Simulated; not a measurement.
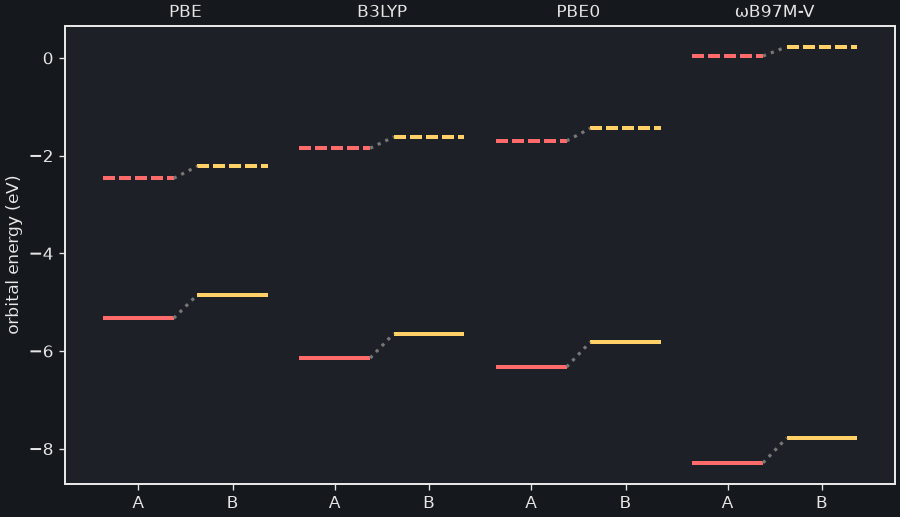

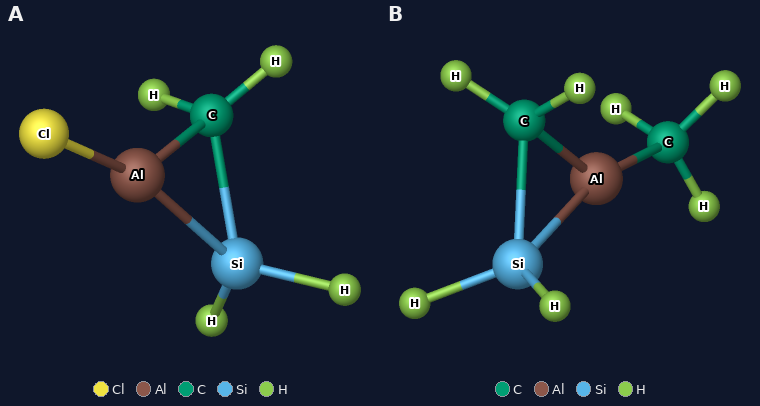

One change: A, CH₄AlClSi (SMILES [Cl][Al]1[CH2][SiH2]1), becomes B, C₂H₇AlSi (SMILES [CH3][Al]1[CH2][SiH2]1). Cl on Al is replaced by CH₃. HOMO (solid) and LUMO (dashed) computed in def2-TZVPP at PBE0-D4/def2-TZVP geometries, both minima by their frequencies, gas phase. Empty levels above zero depend strongly on the basis.

Q: What does the change do to HOMO and LUMO?

A: PBE: the HOMO rises by 0.48 eV, the LUMO rises by 0.25 eV, and the separation goes from 2.86 to 2.63 eV. B3LYP: the HOMO rises by 0.50 eV, the LUMO rises by 0.23 eV, and the separation goes from 4.30 to 4.03 eV. PBE0: the HOMO rises by 0.51 eV, the LUMO rises by 0.26 eV, and the separation goes from 4.63 to 4.38 eV. ωB97M-V: the HOMO rises by 0.51 eV, the LUMO rises by 0.19 eV, and the separation goes from 8.33 to 8.01 eV.

Q: Do the functionals agree on the effect?

A: They agree on the direction for both levels; the HOMO shift lies between 0.48 and 0.51 eV and the LUMO shift between 0.19 and 0.26 eV, while the separations themselves differ by up to 5.5 eV between functionals.
